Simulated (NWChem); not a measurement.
Energy and gradient calculation of C₂H₉BGe (part 1 of 2)

C₂H₉BGe, computed with HF/STO-3G, RHF (NWChem 7.3.0).

The geometry comes from this level: PBE0-D4/def2-TZVP.

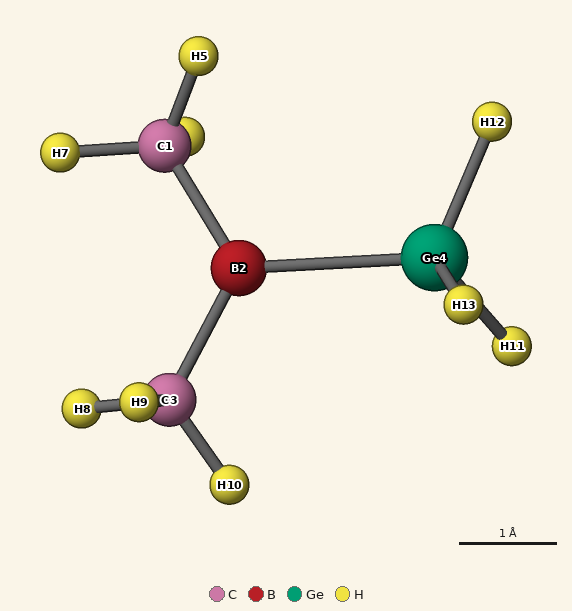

The structure (ball-and-stick view, seen at a tilt; atoms are numbered from 1 in the order of the input). Sticks mark near contacts. Bond lengths as drawn: B–C 1.56 Å, B–Ge 2.08 Å, C–H 1.09 to 1.10 Å and Ge–H 1.54 Å.

### The input
```
start c2h9bge
memory 2200 mb

geometry noautosym nocenter noautoz
  C     -0.180900     1.601600    -0.483700
  B      0.114100     0.171700     0.059900
  C      1.273500    -0.087300     1.069500
  Ge    -1.045500    -1.439200    -0.561700
  H     -0.538700     1.635100    -1.515300
  H     -1.023200     1.970100     0.125200
  H      0.636500     2.315700    -0.348800
  H      1.561600     0.795000     1.648700
  H      2.143200    -0.334300     0.438300
  H      1.138900    -0.940500     1.737400
  H     -1.773900    -2.093200     0.632700
  H     -2.120200    -1.081800    -1.608800
  H     -0.164900    -2.547800    -1.178500
end

basis spherical bse
  C library STO-3G
  B library STO-3G
  Ge library STO-3G
  H library STO-3G
end

scf
  thresh 1e-08
  maxiter 80
end

task scf gradient
```

Launch command:
```bash
nwchem c2h9bge.nw > c2h9bge.out
```

### The program's output
```
Northwest Computational Chemistry Package (NWChem) 7.3.0
             --------------------------------------------------------

           Job information
           ---------------

    nwchem branch   = 7.3.0
    use scalapack   = T
    input           = c2h9bge.nw
    prefix          = c2h9bge.
    data base       = ./c2h9bge.db
    status          = startup
    nproc           =        1

           Memory information
           ------------------

    heap     =     72089594 doubles =      550.0 Mbytes
    stack    =     72089599 doubles =      550.0 Mbytes
    global   =    144179200 doubles =     1100.0 Mbytes (distinct from heap & stack)
    total    =    288358393 doubles =     2200.0 Mbytes
    verify   = yes
    hardfail = no

           Directory information
           ---------------------

  0 permanent = .
  0 scratch   = .

                                NWChem Input Module
                                -------------------

 Scaling coordinates for geometry "geometry" by  1.889725989
 (inverse scale =  0.529177249)

                             Geometry "geometry" -> ""
                             -------------------------

 Output coordinates in angstroms (scale by  1.889725989 to convert to a.u.)

  No.       Tag          Charge          X              Y              Z
 ---- ---------------- ---------- -------------- -------------- --------------
    1 C                    6.0000    -0.18090000     1.60160000    -0.48370000
    2 B                    5.0000     0.11410000     0.17170000     0.05990000
    3 C                    6.0000     1.27350000    -0.08730000     1.06950000
    4 Ge                  32.0000    -1.04550000    -1.43920000    -0.56170000
    5 H                    1.0000    -0.53870000     1.63510000    -1.51530000
    6 H                    1.0000    -1.02320000     1.97010000     0.12520000
    7 H                    1.0000     0.63650000     2.31570000    -0.34880000
    8 H                    1.0000     1.56160000     0.79500000     1.64870000
    9 H                    1.0000     2.14320000    -0.33430000     0.43830000
   10 H                    1.0000     1.13890000    -0.94050000     1.73740000
   11 H                    1.0000    -1.77390000    -2.09320000     0.63270000
   12 H                    1.0000    -2.12020000    -1.08180000    -1.60880000
   13 H                    1.0000    -0.16490000    -2.54780000    -1.17850000

      Atomic Mass
      -----------

      C                 12.000000
      B                 11.009310
      Ge                73.921900
      H                  1.007825

 Effective nuclear repulsion energy (a.u.)     237.9484569904

            Nuclear Dipole moment (a.u.)
            ----------------------------
        X                 Y               Z
 ---------------- ---------------- ----------------
   -50.0221807533   -68.7705302312   -26.8892890367

            XYZ format geometry
            -------------------
    13
 geometry
 C                    -0.18090000     1.60160000    -0.48370000
 B                     0.11410000     0.17170000     0.05990000
 C                     1.27350000    -0.08730000     1.06950000
 Ge                   -1.04550000    -1.43920000    -0.56170000
 H                    -0.53870000     1.63510000    -1.51530000
 H                    -1.02320000     1.97010000     0.12520000
 H                     0.63650000     2.31570000    -0.34880000
 H                     1.56160000     0.79500000     1.64870000
 H                     2.14320000    -0.33430000     0.43830000
 H                     1.13890000    -0.94050000     1.73740000
 H                    -1.77390000    -2.09320000     0.63270000
 H                    -2.12020000    -1.08180000    -1.60880000
 H                    -0.16490000    -2.54780000    -1.17850000

 ==============================================================================
                                internuclear distances
 ------------------------------------------------------------------------------
       center one      |      center two      | atomic units |  angstroms
 ------------------------------------------------------------------------------
    2 B                |   1 C                |     2.94406  |     1.55793
    3 C                |   2 B                |     2.94614  |     1.55903
    4 Ge               |   2 B                |     3.93047  |     2.07992
    5 H                |   1 C                |     2.06434  |     1.09240
    6 H                |   1 C                |     2.08386  |     1.10273
    7 H                |   1 C                |     2.06688  |     1.09375
    8 H                |   3 C                |     2.06744  |     1.09404
    9 H                |   3 C                |     2.08368  |     1.10263
   10 H                |   3 C                |     2.06332  |     1.09186
   11 H                |   4 Ge               |     2.91831  |     1.54430
   12 H                |   4 Ge               |     2.91480  |     1.54244
   13 H                |   4 Ge               |     2.91832  |     1.54431
 ------------------------------------------------------------------------------
                         number of included internuclear distances:         12
 ==============================================================================

 ==============================================================================
                                 internuclear angles
 ------------------------------------------------------------------------------
        center 1       |       center 2       |       center 3       |  degrees
 ------------------------------------------------------------------------------
    2 B                |   1 C                |   5 H                |   114.81
    2 B                |   1 C                |   6 H                |   104.99
    2 B                |   1 C                |   7 H                |   114.50
    5 H                |   1 C                |   6 H                |   105.13
    5 H                |   1 C                |   7 H                |   109.95
    6 H                |   1 C                |   7 H                |   106.53
    1 C                |   2 B                |   3 C                |   121.28
    1 C                |   2 B                |   4 Ge               |   120.07
    3 C                |   2 B                |   4 Ge               |   118.65
    2 B                |   3 C                |   8 H                |   113.87
    2 B                |   3 C                |   9 H                |   104.66
    2 B                |   3 C                |  10 H                |   115.74
    8 H                |   3 C                |   9 H                |   106.02
    8 H                |   3 C                |  10 H                |   109.80
    9 H                |   3 C                |  10 H                |   105.80
    2 B                |   4 Ge               |  11 H                |   111.09
    2 B                |   4 Ge               |  12 H                |   114.32
    2 B                |   4 Ge               |  13 H                |   110.94
   11 H                |   4 Ge               |  12 H                |   107.13
   11 H                |   4 Ge               |  13 H                |   105.89
   12 H                |   4 Ge               |  13 H                |   107.01
 ------------------------------------------------------------------------------
                            number of included internuclear angles:         21
 ==============================================================================

                      Basis "ao basis" -> "" (spherical)
                      -----
  [basis functions not shown]

 Summary of "ao basis" -> "" (spherical)
 ------------------------------------------------------------------------------
       Tag                 Description            Shells   Functions and Types
 ---------------- ------------------------------  ------  ---------------------
 C                           STO-3G                  3        5   2s1p
 B                           STO-3G                  3        5   2s1p
 Ge                          STO-3G                  8       18   4s3p1d
 H                           STO-3G                  1        1   1s

                                 NWChem SCF Module
                                 -----------------

  ao basis        = "ao basis"
  functions       =    42
  atoms           =    13
  closed shells   =    29
  open shells     =     0
  charge          =   0.00
  wavefunction    = RHF
  input vectors   = atomic
  output vectors  = ./c2h9bge.movecs
  use symmetry    = F
  symmetry adapt  = F

 Summary of "ao basis" -> "ao basis" (spherical)
 ------------------------------------------------------------------------------
       Tag                 Description            Shells   Functions and Types
 ---------------- ------------------------------  ------  ---------------------
 C                           STO-3G                  3        5   2s1p
 B                           STO-3G                  3        5   2s1p
 Ge                          STO-3G                  8       18   4s3p1d
 H                           STO-3G                  1        1   1s

 Forming initial guess at       0.0s

      Superposition of Atomic Density Guess
      -------------------------------------

 Sum of atomic energies:       -2154.33499435

      Non-variational initial energy
      ------------------------------

 Total energy =   -2154.841648
 1-e energy   =   -3499.718589
 2-e energy   =    1106.928484
 HOMO         =      -0.117529
 LUMO         =       0.214816

 Starting SCF solution at       0.3s

 ----------------------------------------------
         Quadratically convergent ROHF

 Convergence threshold     :          1.000E-08
 Maximum no. of iterations :           80
 Final Fock-matrix accuracy:          1.000E-10
 ----------------------------------------------

              iter       energy          gnorm     gmax       time
             ----- ------------------- --------- --------- --------
                 1    -2156.1597172909  5.26D-01  1.83D-01      0.6
                 2    -2156.1955293986  9.17D-02  3.20D-02      1.1
                 3    -2156.1964169070  2.01D-03  6.76D-04      1.9
                 4    -2156.1964173773  1.00D-06  2.29D-07      3.4
                 5    -2156.1964173773  3.15D-10  1.87D-10      5.1

       Final RHF  results
       ------------------

         Total SCF energy =  -2156.196417377251
      One-electron energy =  -3495.833858278318
      Two-electron energy =   1101.688983910638
 Nuclear repulsion energy =    237.948456990429

        Time for solution =      4.9s

             Final eigenvalues
             -----------------

              1
    1 -400.5197
    2  -50.3640
    3  -45.4278
    4  -45.4276
    5  -45.4274
    6  -11.0028
    7  -11.0026
    8   -7.3977
    9   -6.4470
   10   -4.4885
   11   -4.4882
   12   -4.4877
   13   -0.9285
   14   -0.8852
   15   -0.6585
   16   -0.6286
   17   -0.6279
   18   -0.6277
   19   -0.6261
   20   -0.6253
   21   -0.5590
   22   -0.5313
   23   -0.5245
   24   -0.5109
   25   -0.4954
   26   -0.4219
   27   -0.3939
   28   -0.3849
   29   -0.3175
   30    0.2501
   31    0.4874
   32    0.5073
   33    0.5363
   34    0.5575
   35    0.6675
   36    0.6894
   37    0.6976
   38    0.7350
   39    0.7432

                       ROHF Final Molecular Orbital Analysis
                       -------------------------------------

 Vector   13  Occ=2.000000D+00  E=-9.284539D-01
              MO Center=  5.3D-01,  7.4D-01,  2.8D-01, r^2= 2.8D+00
   Bfn.  Coefficient  Atom+Function         Bfn.  Coefficient  Atom+Function
  ----- ------------  ---------------      ----- ------------  ---------------
     2      0.429468   1 C  s                12      0.428201   3 C  s
     7      0.204801   2 B  s                 1     -0.151223   1 C  s
    11     -0.150793   3 C  s

 Vector   14  Occ=2.000000D+00  E=-8.851887D-01
              MO Center=  5.5D-01,  7.6D-01,  2.9D-01, r^2= 3.3D+00
   Bfn.  Coefficient  Atom+Function         Bfn.  Coefficient  Atom+Function
  ----- ------------  ---------------      ----- ------------  ---------------
     2      0.449503   1 C  s                12     -0.450482   3 C  s
     1     -0.157381   1 C  s                11      0.157707   3 C  s

 Vector   15  Occ=2.000000D+00  E=-6.584649D-01
              MO Center= -8.2D-01, -1.1D+00, -4.3D-01, r^2= 3.1D+00
   Bfn.  Coefficient  Atom+Function         Bfn.  Coefficient  Atom+Function
  ----- ------------  ---------------      ----- ------------  ---------------
    25      0.605652   4 Ge s                 7      0.231154   2 B  s
    21     -0.200318   4 Ge s                40      0.189340  11 H  s
    42      0.189526  13 H  s                41      0.188197  12 H  s

 Vector   16  Occ=2.000000D+00  E=-6.286289D-01
              MO Center= -1.1D+00, -1.4D+00, -5.8D-01, r^2= 2.5D-01
   Bfn.  Coefficient  Atom+Function         Bfn.  Coefficient  Atom+Function
  ----- ------------  ---------------      ----- ------------  ---------------
    32      0.943494   4 Ge d  1             30      0.189486   4 Ge d -1
    33     -0.164900   4 Ge d  2             41     -0.165560  12 H  s
```

Timing: the NWChem run behind this (13 atoms in its input) took 6.9 s of wall time on one thread of Intel Xeon Platinum 8375C (Ice Lake). The host was shared with other jobs.
